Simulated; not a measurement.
**Geometry relaxation of CH6FNSi (charge +1) (part 3 of 3)**

The same run, continued: CH6FNSi, charge +1, multiplicity 2; HF/STO-3G, UHF. The starting geometry was optimised with HF/STO-3G.

Geometry of the input (Å):
```
C  -0.8196  0.8593  -0.6924
N  -0.4904  0.0659  0.5017
Si 1.0362  -0.7359  0.6178
F  1.1711  -1.8972  -0.4974
H  -1.0014  0.2561  -1.5882
H  -1.7119  1.4599  -0.5134
H  -0.0012  1.5433  -0.9169
H  -1.3013  -0.4875  0.7834
H  1.1315  -1.3325  1.9059
H  2.0698  0.2175  0.4026
```

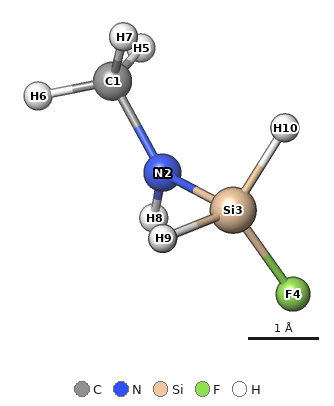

Fig. 1: The geometry at step 31 of the log (ball-and-stick view, seen at a tilt; atoms are numbered from 1 in the order of the input).

**Trajectory as extended XYZ, continued**
```
10
Properties=species:S:1:pos:R:3:forces:R:3 step=24 energy=-13010.74994
C    -0.8691    0.9875   -0.6507   -0.0043   0.0500   0.0054
N    -0.4914   -0.2641    0.0872   -0.0315  -0.0260  -0.0398
Si    1.2165   -0.8092    0.6489    0.0541  -0.2702  -0.0822
F     1.3037   -2.2783    0.0009   -0.0281   0.3481   0.1550
H    -1.3156    0.6924   -1.6067    0.0288   0.0306   0.0763
H    -1.6066    1.5284   -0.0475    0.0592  -0.0447  -0.0620
H     0.0204    1.5999   -0.8142   -0.0874  -0.0691   0.0243
H    -1.3225   -0.8825    0.2615    0.0449   0.0423  -0.0117
H     1.0813   -0.7933    2.0692    0.0125   0.0055  -0.0963
H     2.0661    0.1679    0.0544   -0.0483  -0.0665   0.0310
10
Properties=species:S:1:pos:R:3:forces:R:3 step=25 energy=-13010.75207
C    -0.8719    0.9948   -0.6371    0.0062   0.0112  -0.0073
N    -0.4871   -0.2783    0.0593   -0.0465   0.0061   0.0237
Si    1.2176   -0.8102    0.6419    0.0628  -0.3195  -0.0796
F     1.2896   -2.3089    0.0614   -0.0215   0.3848   0.1523
H    -1.2966    0.7292   -1.6111    0.0175   0.0277   0.0613
H    -1.6276    1.5013   -0.0279    0.0377  -0.0304  -0.0426
H     0.0101    1.6258   -0.7616   -0.0616  -0.0554   0.0132
H    -1.3144   -0.9076    0.2138    0.0629   0.0402  -0.0371
H     1.0868   -0.7286    2.0612    0.0070   0.0042  -0.1199
H     2.0764    0.1311    0.0032   -0.0646  -0.0689   0.0361
10
Properties=species:S:1:pos:R:3:forces:R:3 step=26 energy=-13010.75436
C    -0.8734    1.0010   -0.6228    0.0073   0.0019   0.0084
N    -0.4845   -0.2843    0.0489   -0.0553  -0.0295  -0.0414
Si    1.2191   -0.8111    0.6378    0.0288  -0.3253  -0.0693
F     1.2710   -2.3315    0.1134   -0.0161   0.4101   0.1455
H    -1.2755    0.7556   -1.6114    0.0144   0.0185   0.0580
H    -1.6473    1.4814   -0.0161    0.0264  -0.0182  -0.0335
H     0.0019    1.6463   -0.7140   -0.0505  -0.0456   0.0126
H    -1.3029   -0.9345    0.1594    0.0658   0.0594  -0.0141
H     1.0974   -0.6731    2.0533    0.0245  -0.0035  -0.1115
H     2.0771    0.0988   -0.0454   -0.0455  -0.0678   0.0454
10
Properties=species:S:1:pos:R:3:forces:R:3 step=27 energy=-13010.75713
C    -0.8772    1.0079   -0.6075    0.0074   0.0103  -0.0058
N    -0.4803   -0.2966    0.0212   -0.0712  -0.0263   0.0040
Si    1.2189   -0.8118    0.6314    0.0514  -0.3706  -0.0711
F     1.2536   -2.3565    0.1809   -0.0180   0.4283   0.1281
H    -1.2579    0.7948   -1.6122    0.0170   0.0219   0.0696
H    -1.6693    1.4533    0.0031    0.0397  -0.0249  -0.0410
H    -0.0102    1.6693   -0.6579   -0.0636  -0.0574   0.0088
H    -1.2919   -0.9607    0.0997    0.0905   0.0708  -0.0261
H     1.1098   -0.6044    2.0389   -0.0027  -0.0035  -0.0954
H     2.0874    0.0533   -0.0944   -0.0503  -0.0487   0.0288
10
Properties=species:S:1:pos:R:3:forces:R:3 step=28 energy=-13010.75976
C    -0.8793    1.0134   -0.5912   -0.0003   0.0071   0.0071
N    -0.4748   -0.3052    0.0028   -0.0618  -0.0165  -0.0384
Si    1.2212   -0.8130    0.6258    0.0056  -0.3592  -0.0545
F     1.2340   -2.3761    0.2433   -0.0037   0.4362   0.1120
H    -1.2394    0.8277   -1.6089    0.0162   0.0196   0.0742
H    -1.6882    1.4280    0.0194    0.0467  -0.0247  -0.0477
H    -0.0213    1.6884   -0.6052   -0.0648  -0.0634   0.0085
H    -1.2752   -0.9857    0.0394    0.0690   0.0664  -0.0130
H     1.1151   -0.5402    2.0225    0.0275  -0.0121  -0.0948
H     2.0908    0.0114   -0.1450   -0.0345  -0.0535   0.0465
10
Properties=species:S:1:pos:R:3:forces:R:3 step=29 energy=-13010.76263
C    -0.8843    1.0189   -0.5763    0.0094  -0.0092   0.0052
N    -0.4701   -0.3148   -0.0243   -0.0706  -0.0216  -0.0007
Si    1.2205   -0.8136    0.6197    0.0603  -0.3385  -0.0179
F     1.2145   -2.3921    0.3103   -0.0087   0.4164   0.0814
H    -1.2258    0.8659   -1.6052    0.0075   0.0158   0.0565
H    -1.7078    1.3998    0.0360    0.0333  -0.0186  -0.0364
H    -0.0361    1.7052   -0.5519   -0.0472  -0.0497   0.0039
H    -1.2613   -1.0076   -0.0226    0.0876   0.0772  -0.0178
H     1.1300   -0.4758    2.0039   -0.0057  -0.0168  -0.1160
H     2.1033   -0.0372   -0.1865   -0.0659  -0.0549   0.0419
10
Properties=species:S:1:pos:R:3:forces:R:3 step=30 energy=-13010.76560
C    -0.8867    1.0228   -0.5602    0.0062  -0.0237   0.0125
N    -0.4635   -0.3221   -0.0431   -0.0815  -0.0274  -0.0375
Si    1.2230   -0.8146    0.6146    0.0060  -0.2765  -0.0005
F     1.1941   -2.4028    0.3722    0.0078   0.3609   0.0563
H    -1.2102    0.8982   -1.5986    0.0053   0.0123   0.0528
H    -1.7244    1.3736    0.0506    0.0277  -0.0124  -0.0334
H    -0.0485    1.7189   -0.5009   -0.0385  -0.0453   0.0036
H    -1.2424   -1.0278   -0.0827    0.0844   0.0868  -0.0056
H     1.1349   -0.4151    1.9821    0.0263  -0.0222  -0.1049
H     2.1066   -0.0823   -0.2309   -0.0436  -0.0525   0.0567
10
Properties=species:S:1:pos:R:3:forces:R:3 step=31 energy=-13010.76900
C    -0.8915    1.0263   -0.5457    0.0104  -0.0094   0.0000
N    -0.4577   -0.3300   -0.0690   -0.0836  -0.0237  -0.0029
Si    1.2226   -0.8155    0.6092    0.0332  -0.1430   0.0142
F     1.1738   -2.4079    0.4366    0.0007   0.1888   0.0180
H    -1.1983    0.9341   -1.5927    0.0070   0.0116   0.0615
H    -1.7426    1.3448    0.0646    0.0354  -0.0149  -0.0376
H    -0.0634    1.7307   -0.4494   -0.0488  -0.0532  -0.0019
H    -1.2264   -1.0444   -0.1423    0.0917   0.0882  -0.0084
H     1.1498   -0.3562    1.9573   -0.0051  -0.0114  -0.0727
H     2.1165   -0.1332   -0.2654   -0.0408  -0.0328   0.0298
10
Properties=species:S:1:pos:R:3:forces:R:3 step=32 energy=-13010.77109
C    -0.8945    1.0283   -0.5310    0.0049  -0.0036   0.0104
N    -0.4531   -0.3341   -0.0813   -0.0556  -0.0351  -0.0617
Si    1.2243   -0.8170    0.6051   -0.0030   0.0328   0.0408
F     1.1546   -2.4094    0.4901    0.0017   0.0159  -0.0002
H    -1.1850    0.9599   -1.5840    0.0063   0.0053   0.0472
H    -1.7580    1.3224    0.0737    0.0272  -0.0078  -0.0273
H    -0.0760    1.7385   -0.4044   -0.0387  -0.0374  -0.0005
H    -1.2066   -1.0577   -0.1991    0.0601   0.0708   0.0151
H     1.1584   -0.3052    1.9337    0.0197  -0.0157  -0.0517
H     2.1189   -0.1770   -0.2996   -0.0225  -0.0251   0.0279
10
Properties=species:S:1:pos:R:3:forces:R:3 step=33 energy=-13010.77217
C    -0.8991    1.0309   -0.5136   -0.0011  -0.0048  -0.0171
N    -0.4412   -0.3426   -0.1173   -0.0617  -0.0078   0.0283
Si    1.2255   -0.8179    0.5998    0.0115  -0.0111  -0.0018
F     1.1296   -2.4147    0.5656    0.0076   0.1035   0.0068
H    -1.1744    1.0037   -1.5727    0.0052   0.0076   0.0538
H    -1.7755    1.2848    0.0911    0.0359  -0.0147  -0.0320
H    -0.0950    1.7488   -0.3448   -0.0357  -0.0481  -0.0045
H    -1.1836   -1.0714   -0.2662    0.0531   0.0579  -0.0110
H     1.1683   -0.2340    1.9003    0.0142  -0.0408  -0.0852
H     2.1285   -0.2390   -0.3390   -0.0291  -0.0417   0.0627
10
Properties=species:S:1:pos:R:3:forces:R:3 step=34 energy=-13010.77297
C    -0.9029    1.0316   -0.5068    0.0008  -0.0136  -0.0026
N    -0.4399   -0.3441   -0.1259   -0.0088   0.0280   0.0190
Si    1.2251   -0.8181    0.5965    0.0473   0.1553   0.0175
F     1.1180   -2.4093    0.5939   -0.0135  -0.1168  -0.0010
H    -1.1685    1.0187   -1.5681    0.0004   0.0026   0.0261
H    -1.7859    1.2709    0.0932    0.0165  -0.0069  -0.0183
H    -0.1053    1.7513   -0.3199   -0.0149  -0.0233  -0.0023
H    -1.1746   -1.0748   -0.2949    0.0188   0.0157  -0.0087
H     1.1806   -0.2104    1.8851   -0.0088  -0.0209  -0.0564
H     2.1363   -0.2672   -0.3500   -0.0377  -0.0203   0.0267
10
Properties=species:S:1:pos:R:3:forces:R:3 step=35 energy=-13010.77355
C    -0.9058    1.0327   -0.4987    0.0005  -0.0033   0.0110
N    -0.4379   -0.3443   -0.1297    0.0035  -0.0024  -0.0339
Si    1.2264   -0.8173    0.5942   -0.0007  -0.0169   0.0205
F     1.1058   -2.4108    0.6234   -0.0018   0.0315  -0.0040
H    -1.1598    1.0320   -1.5627    0.0011  -0.0007   0.0200
H    -1.7969    1.2581    0.0945    0.0114  -0.0008  -0.0148
H    -0.1151    1.7548   -0.2934   -0.0165  -0.0170  -0.0018
H    -1.1614   -1.0792   -0.3272    0.0180   0.0220   0.0133
H     1.1903   -0.1838    1.8688    0.0009  -0.0057  -0.0130
H     2.1373   -0.2934   -0.3662   -0.0165  -0.0066   0.0026
10
Properties=species:S:1:pos:R:3:forces:R:3 step=36 energy=-13010.77382
C    -0.9073    1.0330   -0.4936    0.0038  -0.0007   0.0055
N    -0.4330   -0.3450   -0.1390   -0.0164  -0.0110  -0.0092
Si    1.2276   -0.8174    0.5929   -0.0121  -0.0241  -0.0044
F     1.0964   -2.4094    0.6445    0.0024   0.0265  -0.0010
H    -1.1548    1.0440   -1.5588    0.0004   0.0010   0.0080
H    -1.8035    1.2456    0.0964    0.0058  -0.0005  -0.0071
H    -0.1226    1.7572   -0.2743   -0.0103  -0.0080  -0.0024
H    -1.1528   -1.0812   -0.3449    0.0175   0.0174   0.0053
H     1.1946   -0.1650    1.8574    0.0057   0.0015   0.0013
H     2.1384   -0.3132   -0.3775    0.0033  -0.0022   0.0041
10
Properties=species:S:1:pos:R:3:forces:R:3 step=37 energy=-13010.77391
C    -0.9094    1.0335   -0.4888   -0.0008   0.0020   0.0004
N    -0.4300   -0.3456   -0.1459   -0.0064  -0.0023   0.0008
Si    1.2282   -0.8176    0.5911   -0.0007  -0.0106  -0.0018
F     1.0875   -2.4077    0.6639    0.0014   0.0156  -0.0006
H    -1.1500    1.0546   -1.5553    0.0006   0.0007   0.0032
H    -1.8107    1.2350    0.0971    0.0033  -0.0010  -0.0032
H    -0.1305    1.7596   -0.2565   -0.0042  -0.0047  -0.0008
H    -1.1450   -1.0829   -0.3626    0.0054   0.0052   0.0008
H     1.2014   -0.1479    1.8468    0.0021  -0.0019  -0.0042
H     2.1415   -0.3323   -0.3868   -0.0008  -0.0029   0.0056
10
Properties=species:S:1:pos:R:3:forces:R:3 step=38 energy=-13010.77394
C    -0.9110    1.0338   -0.4856   -0.0014   0.0027   0.0005
N    -0.4284   -0.3457   -0.1496   -0.0022  -0.0008  -0.0008
Si    1.2288   -0.8178    0.5897    0.0018   0.0002   0.0003
F     1.0816   -2.4063    0.6766    0.0005   0.0026   0.0000
H    -1.1457    1.0616   -1.5532    0.0008   0.0000   0.0020
H    -1.8163    1.2278    0.0966    0.0020  -0.0004  -0.0021
H    -0.1362    1.7612   -0.2437   -0.0021  -0.0024  -0.0005
H    -1.1399   -1.0839   -0.3739    0.0009   0.0012   0.0005
H     1.2065   -0.1367    1.8393    0.0012  -0.0017  -0.0029
H     2.1434   -0.3453   -0.3931   -0.0015  -0.0014   0.0031
```

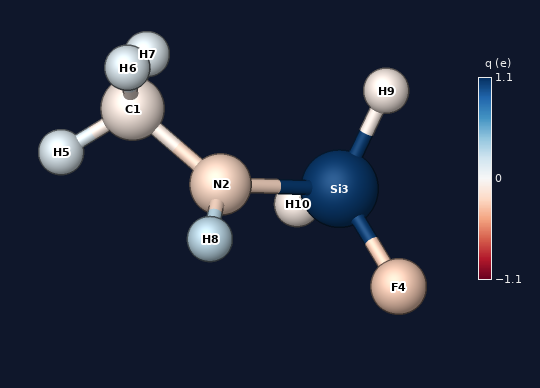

Fig. 2: Mulliken charges, as the colour of each atom (ball-and-stick view, seen at a tilt; atoms are numbered from 1 in the order of the input; Mulliken charges depend strongly on the basis). By element: C −0.10, N −0.22, Si +1.06, F −0.27 and H −0.08 to +0.28 e.

**Key numbers**

```tsv
quantity	value
outcome	converged
total energy	−478.137123 hartree
basis functions	30
largest force	0.004 eV/Å
⟨S²⟩	0.764
SCF solution under orbital rotations	stable
wall time	40 s
peak memory	0.12 GiB
```

Hardware used: one thread of Arm Neoverse V2. The host was shared with other jobs. The program was a development build.
